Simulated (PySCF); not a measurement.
Run report: MoH4, excited-state calculation

- system: MoH4, multiplicity 3, SMILES [H][Mo]([H])([H])[H]
- method: TDDFT (CAM-B3LYP)/def2-TZVP, UKS, core potentials def2-svp (PySCF 2.14.0)

The geometry comes from this level: GFN2-xTB.

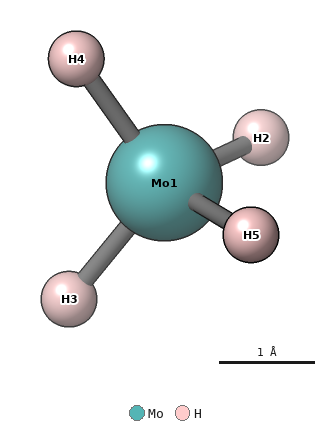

The structure as given in the input (ball-and-stick view, seen at a tilt; atoms are numbered from 1 in the order of the input). Sticks mark near contacts. Bond lengths as drawn: H–Mo 1.67 Å.

**Key numbers**

- outcome: converged
- total energy: −70.438703 hartree
- basis functions: 64
- ⟨S²⟩: 2.021
- dipole moment: 0.01 D
- lowest excitation: 2.41 eV
- hardware: 1 thread of Arm Neoverse V1, 24 GiB of memory available, shared host
- wall time: 2.9 min
- peak memory: 0.47 GiB

**Input file (input.py)**
```python
from pyscf import gto, dft, tdscf

mol = gto.M(
    atom='mol.xyz',
    verbose=3,
    max_memory=1860,
    ecp={'Mo': 'def2-svp'},
    spin=2,
    charge=0,
    basis='def2-tzvp',
)

mf = dft.UKS(mol, xc='cam-b3lyp')
mf.grids.level = 4
mf.conv_tol = 1e-05
mf.kernel()

etot = mf.e_tot
print('Final energy', etot)

td = tdscf.TDDFT(mf)
td.nstates = 3
td.kernel()
td.analyze()
roots = td.e * 27.211386
osc = td.oscillator_strength()
print('state   eV      nm      f')
for i, (w, f) in enumerate(zip(roots, osc), 1):
    print('%3d %9.4f %8.1f %9.5f' % (i, w, 1239.842 / w, f))
```

**File mol.xyz**
```
5

Mo     0.000960    -0.000350    -0.000090
H      0.009240    -0.016810     1.672470
H      1.574600     0.011040    -0.567810
H     -0.795790     1.368600    -0.538000
H     -0.789010    -1.362480    -0.566580
```

Launch command:
```bash
OMP_NUM_THREADS=1 python input.py
```

**Log**
```
WARN: HOMO -0.456336532658647 >= LUMO -0.456346377033885

converged SCF energy = -70.4387025600306  <S^2> = 2.0212575  2S+1 = 3.0141383
Final energy -70.4387025600306
Excitation energies (eV)
[2.40638584 2.40784542 2.40904362]

** Excitation energies and oscillator strengths **
state   eV      nm      f
  1    2.4064    515.2   0.00000
  2    2.4078    514.9   0.00000
  3    2.4090    514.7   0.00000
```
